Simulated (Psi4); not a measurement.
## Excited-state calculation, with input and output: AlNH₃

- system: AlNH₃, multiplicity 2
- method: TDHF/6-311G*, UHF (Psi4 1.11)

The geometry comes from this level: PBE0-D4/def2-TZVP.

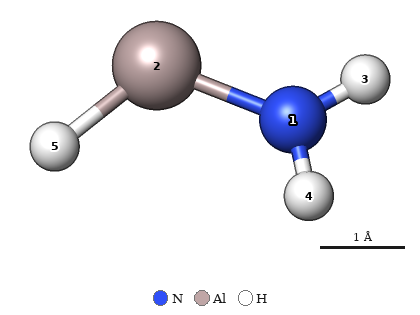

*The structure (ball-and-stick view, seen at a tilt; atoms are numbered from 1 in the order of the input). Sticks mark near contacts.*

Bond lengths as drawn: Al–H 1.60 Å, Al–N 1.77 Å and H–N 1.01 Å.

**Input file (calc.inp)**
```python
memory 1.6 GB

molecule {
  0 2
  N
  Al 1 1.773603
  H 1 1.007096 2 125.43784
  H 1 1.009128 3 110.22097 2 179.98203
  H 2 1.604074 1 115.74195 3 179.98059
  no_reorient
  no_com
}

set basis 6-311G*
set reference uhf
set scf_type pk
set save_jk true

from psi4.driver.procrouting.response.scf_response import tdscf_excitations
e, wfn = energy('hf', return_wfn=True)
states = tdscf_excitations(wfn, states=3, tda=False)
```

Command:
```bash
psi4 -n 1 calc.inp calc.out
```

**Log**
```
Psi4 1.11 release

   => Loading Basis Set <=

    Name: 6-311G*
    Role: ORBITAL
    Keyword: BASIS

         ---------------------------------------------------------
                                   SCF
                              UHF Reference
                        1 Threads,   1525 MiB Core
         ---------------------------------------------------------

  ==> Geometry <==

    Molecular point group: c1
    Full point group: C1

    Geometry (in Angstrom), charge = 0, multiplicity = 2:

       Center              X                  Y                   Z               Mass
    ------------   -----------------  -----------------  -----------------  -----------------
         N            0.000018010940     0.033380080338    -1.117565566864    14.003074004430
         AL           0.000018010940     0.033380080338     0.656037433136    26.981538530000
         H            0.000018010940     0.853906552979    -1.701499348136     1.007825032230
         H           -0.000278980702    -0.799849779563    -1.686834600581     1.007825032230
         H           -0.000471470280    -1.411504361310     1.352716777001     1.007825032230

  Running in c1 symmetry.

  Rotational constants: A =      5.08033  B =      0.45751  C =      0.41972 [cm^-1]
  Rotational constants: A = 152304.45200  B =  13715.89221  C =  12582.74377 [MHz]
  Nuclear repulsion =   46.235090027975126

  Charge       = 0
  Multiplicity = 2
  Electrons    = 23
  Nalpha       = 12
  Nbeta        = 11

  ==> Algorithm <==

  SCF Algorithm Type is PK.
  DIIS enabled.
  MOM disabled.
  Fractional occupation disabled.
  Guess Type is SAD.
  Energy threshold   = 1.00e-06
  Density threshold  = 1.00e-06
  Integral threshold = 1.00e-12

  ==> Primary Basis <==

  Basis Set: 6-311G*
    Blend: 6-311G*
    Number of shells: 29
    Number of basis functions: 53
    Number of Cartesian functions: 55
    Spherical Harmonics?: true
    Max angular momentum: 2

  ==> Integral Setup <==

  Using in-core PK algorithm.
   Calculation information:
      Number of atoms:                   5
      Number of AO shells:              29
      Number of primitives:             55
      Number of atomic orbitals:        55
      Number of basis functions:        53

      Integral cutoff                 1.00e-12
      Number of threads:                 1

  Performing in-core PK
  Using 2049192 doubles for integral storage.
  We computed 89873 shell quartets total.
  Whereas there are 94830 unique shell quartets.

  ==> DiskJK: Disk-Based J/K Matrices <==

    J tasked:                  Yes
    K tasked:                  Yes
    wK tasked:                  No
    Memory [MiB]:             1144
    Schwarz Cutoff:          1E-12

  Minimum eigenvalue in the overlap matrix is 2.1948348664E-02.
  Reciprocal condition number of the overlap matrix is 4.1502423154E-03.
    Using symmetric orthogonalization.

  ==> Pre-Iterations <==

  SCF Guess: Superposition of Atomic Densities via on-the-fly atomic UHF (no occupation information).

   -------------------------
    Irrep   Nso     Nmo
   -------------------------
     A         53      53
   -------------------------
    Total      53      53
   -------------------------

  ==> Iterations <==

                        Total Energy        Delta E     RMS |[F,P]|

   @UHF iter SAD:  -297.28568818643606   -2.97286e+02   0.00000e+00
   @UHF iter   1:  -297.99512648244593   -7.09438e-01   9.85459e-03 ADIIS/DIIS
   @UHF iter   2:  -298.07433701536121   -7.92105e-02   6.16991e-03 ADIIS/DIIS
   @UHF iter   3:  -298.11892774609322   -4.45907e-02   6.60878e-04 ADIIS/DIIS
   @UHF iter   4:  -298.12001031154466   -1.08257e-03   1.58933e-04 ADIIS/DIIS
   @UHF iter   5:  -298.12009161106175   -8.12995e-05   4.30224e-05 DIIS
   @UHF iter   6:  -298.12010123308653   -9.62202e-06   1.71492e-05 DIIS
   @UHF iter   7:  -298.12010308196591   -1.84888e-06   8.60612e-06 DIIS
   @UHF iter   8:  -298.12010370885855   -6.26893e-07   3.82154e-06 DIIS
   @UHF iter   9:  -298.12010386420695   -1.55348e-07   1.13784e-06 DIIS
   @UHF iter  10:  -298.12010387637082   -1.21639e-08   4.33706e-07 DIIS
  Energy and wave function converged.

  ==> Post-Iterations <==

   @Spin Contamination Metric:   4.449310565E-03
   @S^2 Expected:                7.500000000E-01
   @S^2 Observed:                7.544493106E-01
   @S   Expected:                5.000000000E-01
   @S   Observed:                5.000000000E-01

    Orbital Energies [Eh]
    ---------------------

    Alpha Occupied:

       1A    -58.471648     2A    -15.517564     3A     -4.883847
       4A     -3.200739     5A     -3.196244     6A     -3.194742
       7A     -1.103220     8A     -0.637642     9A     -0.597128
      10A     -0.471918    11A     -0.391914    12A     -0.296693

    Alpha Virtual:

      13A      0.052796    14A      0.090251    15A      0.123189
      16A      0.196045    17A      0.200169    18A      0.220550
      19A      0.241956    20A      0.252717    21A      0.364297
      22A      0.489488    23A      0.550456    24A      0.593183
      25A      0.648358    26A      0.717137    27A      0.786448
      28A      0.855089    29A      0.856388    30A      0.860668
      31A      0.886525    32A      0.899821    33A      0.921912
      34A      1.084821    35A      1.142321    36A      1.280092
      37A      2.200111    38A      2.250351    39A      2.259957
      40A      2.404926    41A      2.771501    42A      2.807427
      43A      2.909656    44A      3.249752    45A      4.180835
      46A      4.427490    47A      4.590699    48A      4.678464
      49A      8.662425    50A      8.680348    51A      8.888604
      52A     36.730740    53A    122.754622

    Beta Occupied:

       1A    -58.466579     2A    -15.516638     3A     -4.875282
       4A     -3.192572     5A     -3.191968     6A     -3.185698
       7A     -1.100973     8A     -0.634641     9A     -0.576992
      10A     -0.437939    11A     -0.396275

    Beta Virtual:

      12A      0.042991    13A      0.072968    14A      0.101501
      15A      0.141306    16A      0.212002    17A      0.218172
      18A      0.241176    19A      0.264724    20A      0.273092
      21A      0.390792    22A      0.509694    23A      0.578839
      24A      0.597377    25A      0.684746    26A      0.734226
      27A      0.812813    28A      0.867480    29A      0.871242
      30A      0.886338    31A      0.891632    32A      0.907484
      33A      0.945190    34A      1.092949    35A      1.155931
      36A      1.282254    37A      2.203029    38A      2.250590
      39A      2.258908    40A      2.406238    41A      2.784605
      42A      2.814540    43A      2.910597    44A      3.251721
      45A      4.179065    46A      4.431966    47A      4.591383
      48A      4.689955    49A      8.665340    50A      8.690693
      51A      8.892687    52A     36.731748    53A    122.759383

    Final Occupation by Irrep:
              A
    DOCC [    11 ]
    SOCC [     1 ]
    NA   [    12 ]
    NB   [    11 ]

  @UHF Final Energy:  -298.12010387637082

   => Energetics <=

    Nuclear Repulsion Energy =             46.2350900279751258
    One-Electron Energy =                -505.1715589016659465
    Two-Electron Energy =                 160.8163649973200506
    Total Energy =                       -298.1201038763707629

  UHF NO Occupations:
  HONO-2 :   10  A 1.9993997
  HONO-1 :   11  A 1.9984845
  HONO-0 :   12  A 1.0000000
  LUNO+0 :   13  A 0.0015155
  LUNO+1 :   14  A 0.0006003
  LUNO+2 :   15  A 0.0000915
  LUNO+3 :   16  A 0.0000104

Computation Completed

Properties will be evaluated at   0.000000,   0.000000,   0.000000 [a0]

Properties computed using the SCF density matrix

 Multipole Moments:

 ------------------------------------------------------------------------------------
     Multipole            Electronic (a.u.)      Nuclear  (a.u.)        Total (a.u.)
 ------------------------------------------------------------------------------------

 L = 1.  Multiply by 2.5417464519 to convert [e a0] to [Debye]
 Dipole X            :          0.0006430           -0.0007034           -0.0000604
 Dipole Y            :          1.5881732           -1.3036200            0.2845532
 Dipole Z            :          2.1476576           -2.5135049           -0.3658473
 Magnitude           :                                                    0.4634812

 ------------------------------------------------------------------------------------

	total time  =          1 seconds =       0.02 minutes

******************************************************************************************
**********                               WARNING                                **********
**********       The names of excited state variables changed between 1.5       **********
**********     and 1.6. For a quick solution, remove the symmetry specifier     **********
**********   from the variable name. For full details, see 'Notes on Psivars'   **********
**********                        in the documentation.                         **********
******************************************************************************************

         ---------------------------------------------------------
                         TDSCF excitation energies
         ---------------------------------------------------------

  ==> Options <==

     Residual threshold  : 1.0000e-04
     Initial guess       : denominators
     Reference           : UHF
     Solver type         : RPA (Hamiltonian)

  ==> Requested Excitations <==

      3 singlet states with A symmetry

  ==> Seeking the lowest 3 singlet states with A symmetry

                        Generalized Hamiltonian Solver

  ==> Options <==

    Max number of iterations        = 60
    Eigenvector tolerance           = 1.0000e-04
    Max number of expansion vectors = 600

  => Iterations <=
                              Max[D[value]]     Max[|R|]   # vectors
  HamiltonianSolver iter   1:   2.40739e-01  1.68853e-01     12
  HamiltonianSolver iter   2:   2.58569e-02  7.44700e-02     18
  HamiltonianSolver iter   3:   2.59566e-03  4.45396e-02     24
  HamiltonianSolver iter   4:   7.30235e-04  2.21990e-02     30
  HamiltonianSolver iter   5:   1.67075e-04  3.71908e-02     36
  HamiltonianSolver iter   6:   1.08460e-02  1.03722e-01     42
  HamiltonianSolver iter   7:   1.24755e-03  3.42774e-02     46
  HamiltonianSolver iter   8:   1.26344e-04  1.40003e-02     50
  HamiltonianSolver iter   9:   2.06453e-05  5.01132e-03     54
  HamiltonianSolver iter  10:   2.57291e-06  1.56935e-03     58
  HamiltonianSolver iter  11:   2.22595e-07  4.38127e-04     62
  HamiltonianSolver iter  12:   1.28278e-08  1.25492e-04     64
  HamiltonianSolver iter  13:   7.97903e-10  9.47695e-05     66      Converged

******************************************************************************************
**********                               WARNING                                **********
**********  Length-gauge rotatory strengths are **NOT** gauge-origin invariant  **********
******************************************************************************************

                                    Excitation Energy         Total Energy        Oscillator Strength             Rotatory Strength
     #   Sym: GS->ES (Trans)        au              eV              au          au (length)    au (velocity)    au (length)    au (velocity)
    ---- -------------------- --------------- --------------- --------------- --------------- --------------- --------------- ---------------
     1        A->A (1 A)       0.12039         3.27587        -297.99972       0.0515          0.0387         -0.0000         -0.0000
     2        A->A (1 A)       0.19224         5.23106        -297.92787       0.0895          0.0779          0.0000          0.0000
     3        A->A (1 A)       0.19919         5.42016        -297.92092       0.0475          0.0393          0.0000          0.0000

Contributing excitations and de-excitations
Only contributions with abs(coeff) > 1.00e-01 will be printed:

Excited State    1 (1 A):   0.12039 au   378.48 nm f = 0.0515
Alpha orbitals:
  Sums of squares: Xssq =  9.920802e-01; Yssq =  2.198706e-03; Xssq - Yssq =  9.898815e-01
     12a (a) ->  13a (a)    0.934569 (87.342%)
     12a (a) ->  16a (a)    0.337349 (11.380%)
Beta orbitals:
  Sums of squares: Xssq =  1.229514e-02; Yssq =  2.176635e-03; Xssq - Yssq =  1.011850e-02

Excited State    2 (1 A):   0.19224 au   237.02 nm f = 0.0895
Alpha orbitals:
  Sums of squares: Xssq =  9.775779e-01; Yssq =  3.582230e-03; Xssq - Yssq =  9.739957e-01
     11a (a) ->  13a (a)   -0.348930 (12.175%)
     11a (a) ->  16a (a)   -0.104206 ( 1.086%)
     12a (a) ->  14a (a)    0.867307 (75.222%)
     12a (a) ->  18a (a)   -0.156967 ( 2.464%)
     12a (a) ->  19a (a)   -0.191085 ( 3.651%)
     12a (a) ->  21a (a)    0.149660 ( 2.240%)
Beta orbitals:
  Sums of squares: Xssq =  2.808330e-02; Yssq =  2.078985e-03; Xssq - Yssq =  2.600432e-02
     11a (b) ->  13a (b)    0.131051 ( 1.717%)

Excited State    3 (1 A):   0.19919 au   228.75 nm f = 0.0475
Alpha orbitals:
  Sums of squares: Xssq =  7.642143e-01; Yssq =  9.132232e-03; Xssq - Yssq =  7.550821e-01
     11a (a) ->  13a (a)    0.734487 (53.947%)
     11a (a) ->  16a (a)    0.224391 ( 5.035%)
     12a (a) ->  14a (a)    0.375669 (14.113%)
Beta orbitals:
  Sums of squares: Xssq =  2.558700e-01; Yssq =  1.095205e-02; Xssq - Yssq =  2.449179e-01
     11a (b) ->  13a (b)   -0.443021 (19.627%)
     11a (b) ->  17a (b)   -0.179042 ( 3.206%)

******************************************************************************************
**********                               WARNING                                **********
**********       The names of excited state variables changed between 1.5       **********
**********     and 1.6. For a quick solution, remove the symmetry specifier     **********
**********   from the variable name. For full details, see 'Notes on Psivars'   **********
**********                        in the documentation.                         **********
******************************************************************************************

    Psi4 run time: 0:00:02.49
```

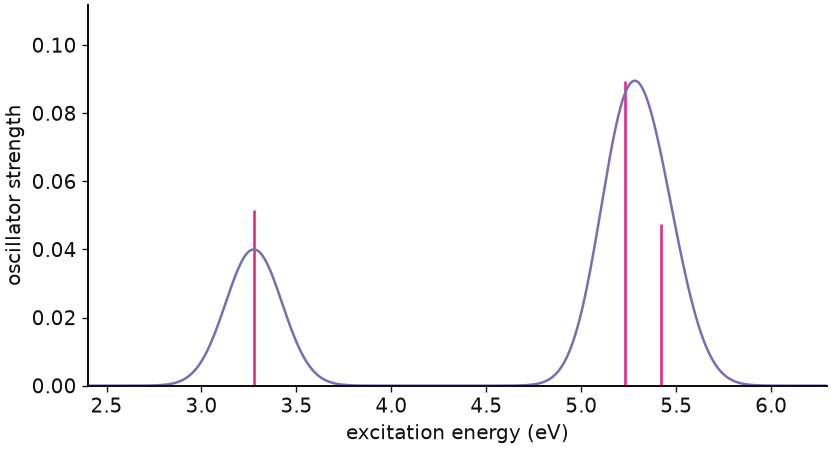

*Computed excitations as sticks (degenerate states added up, dark ones marked on the axis), with a Gaussian envelope of 0.35 eV full width at half maximum, scaled to the tallest.*

Of the 3 states the lowest lies at 3.28 eV (f = 0.052); the strongest line is at 5.23 eV, or 237 nm (f = 0.090).

**Results in brief**

| quantity | value |
| --- | --- |
| outcome | converged |
| total energy | −298.120104 hartree |
| basis functions | 53 |
| ⟨S²⟩ | 0.754 |
| dipole moment | 1.18 D |
| lowest excitation | 3.28 eV |
| hardware | 1 thread of Intel Xeon (Granite Rapids), 12 GiB of memory available, shared host |
| wall time | 3.9 s |
| peak memory | 0.21 GiB |
